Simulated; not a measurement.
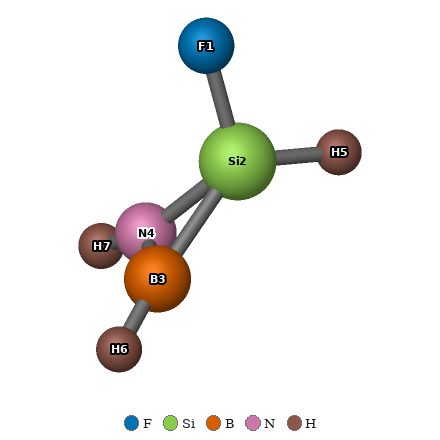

The system is BFH₃NSi (SMILES F[SiH]1BN1) with the probe HF; the picture shows it without the atoms that are moved over the map. 
- The probe is moved over a plane parallel to the molecule's main plane, 5.04 Å above it.
- First axis: x of the probe's F atom. Second axis: y of the probe's F atom.
- Nothing is relaxed (molecule and probe rigid, the probe upright with F nearest the plane).
- The grid has 21 × 17 points.
- All energies are given in kJ/mol relative to the lowest grid point.
- Method: RHF/def2-SVP.

Range: x of the probe's F atom from −3.70 to 3.70 Å; y of the probe's F atom from −2.96 to 2.96 Å.

Q: What landscape does the calculation give?

A: The lowest grid point is at x of the probe's F atom = 0.37 Å, y of the probe's F atom = 0.00 Å. It is the only kind of minimum in the scanned range. The highest grid point, x of the probe's F atom = 3.70 Å, y of the probe's F atom = −1.48 Å, lies 1.99 kJ/mol above the lowest. Fitted over the points near the minimum, the curvatures are about 0.0042 and 0.0049 eV/Å² along the soft and the stiff direction.

```csv
"y of the probe's F atom ↓, x of the probe's F atom →",−3.33,−2.59,−1.85,−1.11,−0.37,0.37,1.11,1.85,2.59,3.33
2.96,1.57,1.52,1.47,1.40,1.34,1.32,1.36,1.48,1.64,1.81
2.22,1.43,1.34,1.25,1.14,1.03,0.99,1.06,1.27,1.54,1.78
1.48,1.28,1.16,1.01,0.84,0.64,0.53,0.64,0.96,1.40,1.76
0.74,1.15,1.00,0.82,0.56,0.27,0.15,0.27,0.66,1.24,1.75
0.00,1.06,0.91,0.72,0.42,0.11,0.00,0.14,0.53,1.17,1.75
−0.74,1.01,0.88,0.72,0.47,0.19,0.09,0.23,0.63,1.26,1.80
−1.48,0.99,0.89,0.78,0.64,0.47,0.40,0.55,0.94,1.46,1.86
−2.22,0.98,0.90,0.84,0.80,0.77,0.81,0.98,1.28,1.63,1.88
−2.96,1.00,0.93,0.90,0.90,0.96,1.06,1.23,1.45,1.68,1.85
```

The table holds every second grid line.

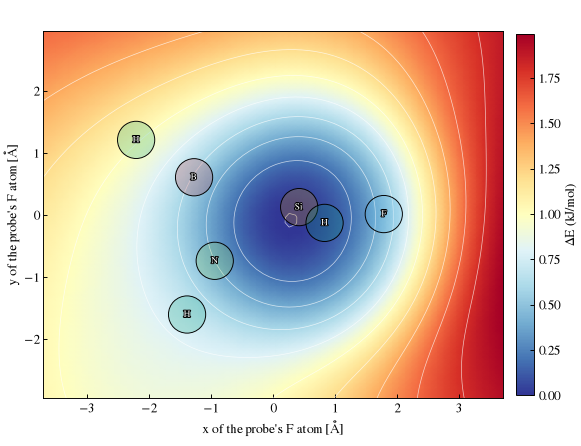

In the figure: a smooth colour map with a few white contour lines, labelled circles for the molecule's atoms, projected on the plane. Between grid points the surface is interpolated.

Time for the 357 points that were run: 14 min on 1 thread of Arm Neoverse N1, with other jobs on the host.
